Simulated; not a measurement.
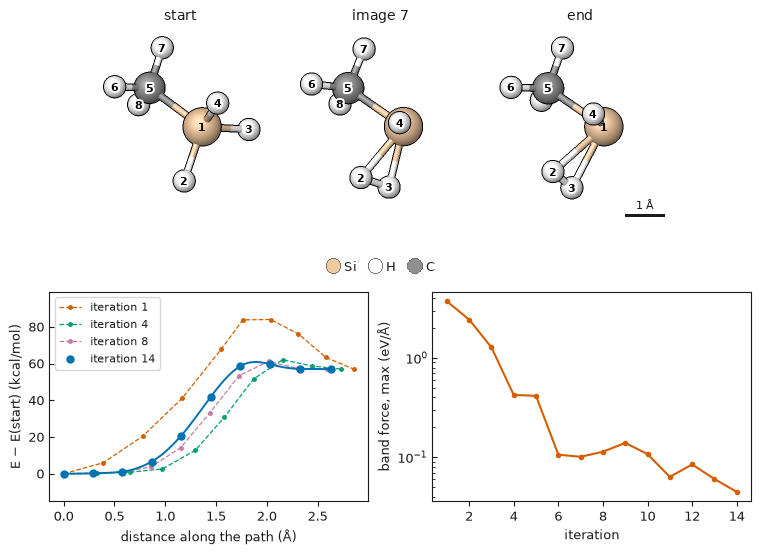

A nudged-elastic-band calculation for CH6Si. Images are numbered from 0 (start) to 9 (end). The plot follows the band through its iterations. Style: ball-and-stick. Shown from a free direction.

Theory: RKS PBE0-D4/def2-SVP. Run with 8 movable images; no climbing image; force threshold 0.05 eV/Å; iteration limit 60; starting path through a guess of the saddle point.

**Did the band converge, and can the barrier be trusted?**

The run is converged, with reservations. The band converged in 14 iterations. The largest component of the band force went from 3.7 to 0.045 eV/Å. No image climbed, so unless symmetry puts the highest image on the saddle point, the true maximum along this path can be higher. The first iteration put the highest image at 84.0 kcal/mol. Forward barrier 59.6 kcal/mol, backward barrier 2.6 kcal/mol, with image 7 at the top; the reaction energy is +57.0 kcal/mol.

Run time: the PBE0-D4/def2-SVP path search behind this (8 atoms in its input) needed 84 s on one thread of Intel Xeon 6975P-C (Granite Rapids), with a peak memory of 0.12 GiB. The host was shared with other jobs. The program was a development build.
